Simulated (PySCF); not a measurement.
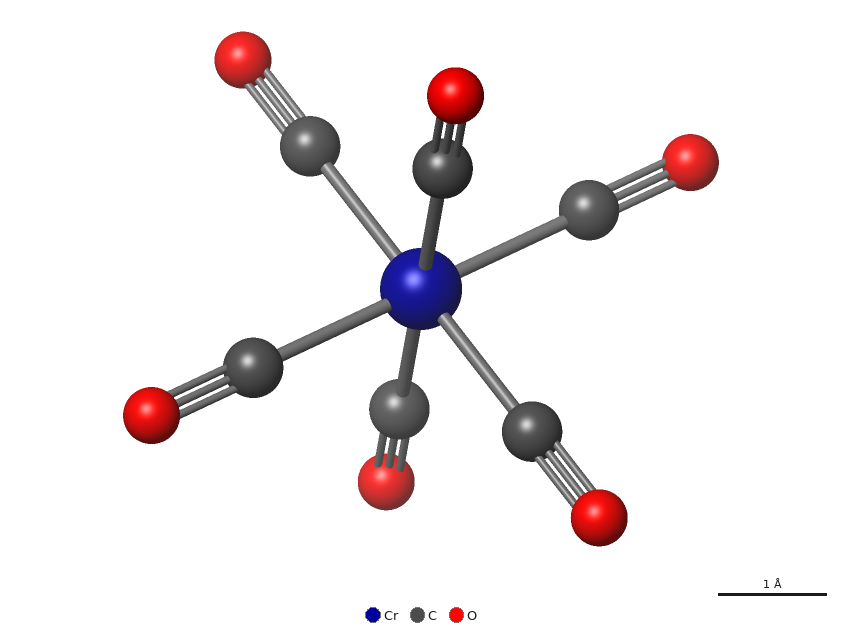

A ball-and-stick model of a molecule. Multiple sticks mark multiple bonds (one Kekulé form).

The species is neutral and a spin singlet.

Identify the structure.

It has 13 atoms: 6 carbon, 1 chromium and 6 oxygen (C₆CrO₆). Its SMILES string is `[O+]#[C-]->[Cr](<-[C-]#[O+])(<-[C-]#[O+])(<-[C-]#[O+])(<-[C-]#[O+])<-[C-]#[O+]`. The point group is Oh. Coordination: 1 Cr octahedral; 6 C linear.

The parts below concern this one geometry. Atoms keep their numbers from picture to picture. The geometry was computed by an optimisation with PBE0-D3(BJ)/def2-SVP. No frequency run is at hand to confirm it as a minimum.

**Geometry**

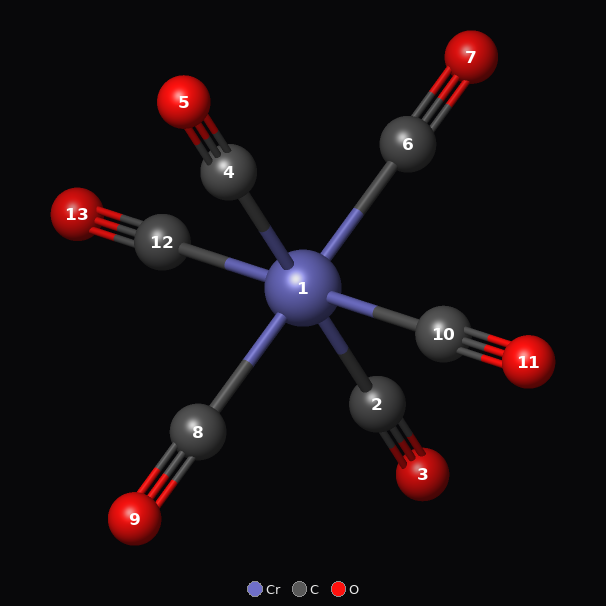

The atoms are numbered. No frequency run is at hand to confirm it as a minimum.

Give these bond angles: C2–Cr1–C4, Cr1–C2–O3.

| angle | degrees |
| --- | --- |
| C2–Cr1–C4 | 179.9 |
| Cr1–C2–O3 | 179.9 |

**Charges**

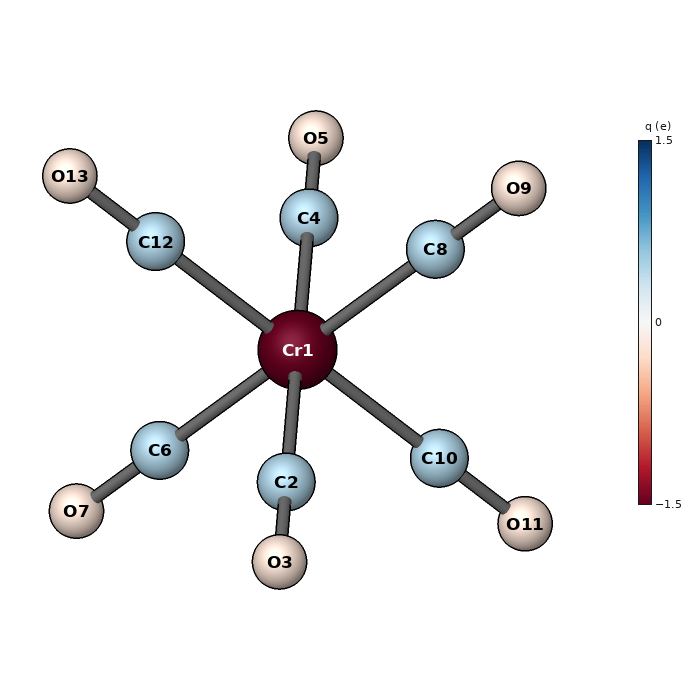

Atoms are coloured by their Mulliken charges. No frequency run is at hand to confirm it as a minimum. Level of theory: PBE0/pcSseg-1 (pcSseg-2 on Cr), gas phase (PySCF 2.14.0).

Give the Mulliken charges atom by atom.

```csv
atom,value (e)
Cr1,−1.50
C2,0.46
O3,−0.21
C4,0.46
O5,−0.21
C6,0.46
O7,−0.21
C8,0.46
O9,−0.21
C10,0.46
O11,−0.21
C12,0.46
O13,−0.21
```

**Bond orders**

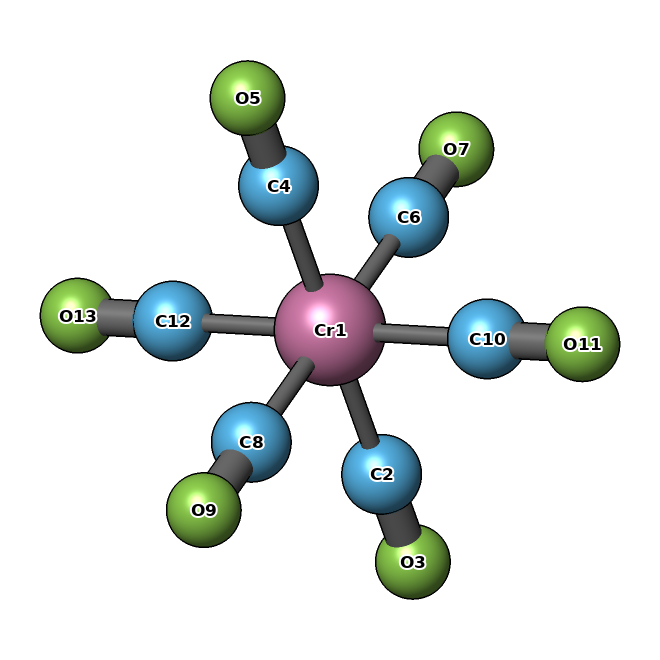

The thickness of each stick grows with its Mayer bond order. No frequency run is at hand to confirm it as a minimum. Method: PBE0/pcSseg-1 (pcSseg-2 on Cr) (PySCF 2.14.0).

List the Mayer bond orders of Cr1–C2, C2–O3 (one bond of each equivalent set).

```csv
bond,Mayer order,length (Å)
Cr1–C2,1.00,1.888
C2–O3,2.27,1.142
```

**Electronic properties**

No frequency run is at hand to confirm it as a minimum. Properties computed with PBE0/pcSseg-1 (pcSseg-2 on Cr), gas phase (PySCF 2.14.0).

Predict the main results.

- HOMO energy (Kohn–Sham orbital): −7.55 eV
- LUMO energy (Kohn–Sham orbital): −1.46 eV
- HOMO–LUMO gap: 6.09 eV

**Quadrupole coupling**

No frequency run is at hand to confirm it as a minimum. Electric field gradients from the ground-state density, PBE0/pcSseg-1 (pcSseg-2 on Cr) (PySCF 2.14.0), non-relativistic apart from any core potentials.

Give the largest field-gradient component, the quadrupole coupling constant and the asymmetry for 17O at O3 (Q = −25.6 mb).

```json
{"atom": "O3", "V_zz (a.u.)": "−0.270", "e²qQ/h (MHz)": "1.63", "η": "0.00"}
```

Mulliken values depend strongly on the basis set and can even reverse the polarity of a bond.

Run times: of two timed runs behind this (inputs of 13 atoms), the shorter took 91 s of wall time and the longer 2.8 min, on one thread (processor not recorded). Among them: PBE0-D3(BJ)/def2-SVP geometry optimisation, 2.8 min.
